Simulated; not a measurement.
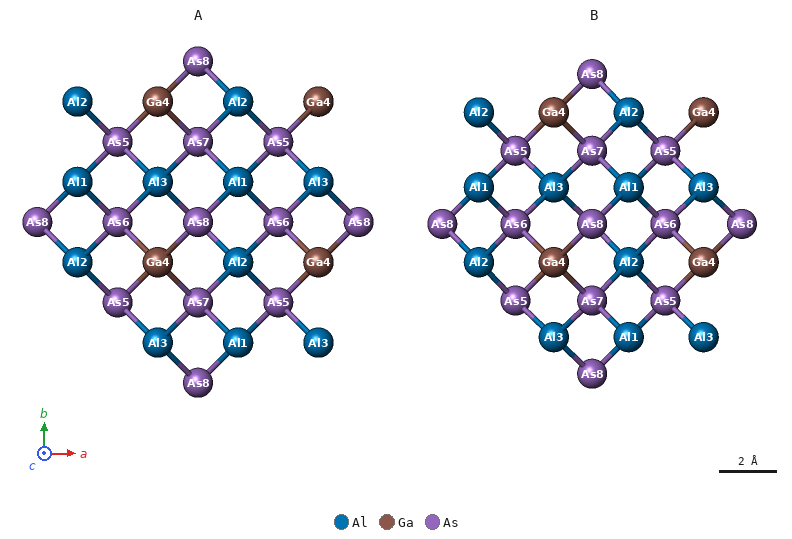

Two geometries of solid Al₃GaAs₄ (a generated structure, set up in P-43m) (coarse preliminary run), drawn at one scale. One is the start of a relaxation, the other its converged end. Style: ball-and-stick. Shown: the atoms within 5.8 Å of the atom that moves most (axes of the cell of the calculation), along the c axis.

These are results of DFT PBEsol, scalar-relativistic, plane waves, PAW, not measurements. Settings: plane-wave cutoff 420 eV; k-point mesh 4 × 4 × 4; occupations gaussian; smearing width 0.1 eV; no spin polarisation; cell and atoms relaxed; force threshold 0.05 eV/Å; at most 80 steps.

**Which one is relaxed?**

Structure A is the relaxed one. Over 3 accepted moves (4 points after the start) the energy falls by 288 meV per atom. Largest force component: 0.54 eV/Å at the start, 0.00065 eV/Å at the end. Pressure: 24.28 GPa at the start and 0.32 GPa at the end. At 1 point the geometry stayed and the basis and grid were re-selected for the new cell (energy shift of 2.9 meV per atom at most each time). The largest moves relative to the cell, 0.056 Å, are those of As5, As6, As7 and As8. As8 goes along [−1 −1 −1]. Ga and Al stay in place. The drawn cell changes as follows: a = b = c 5.281 → 5.663 Å (+7.2 %); the volume changes by +23.3 %. Near-neighbour distances that change, for instance: Al1–As5 2.269 → 2.452 Å, Ga4–As5 2.340 → 2.454 Å. Bond angles that change, for instance: As5–Al2–As7 106.9° → 109.4°. The space group stays P-43m (No. 215). Cost: 8.6 s on 4 threads of Intel(R) Xeon(R) Platinum 8488C (Sapphire Rapids), with other jobs on the host, peak memory 0.61 GiB.
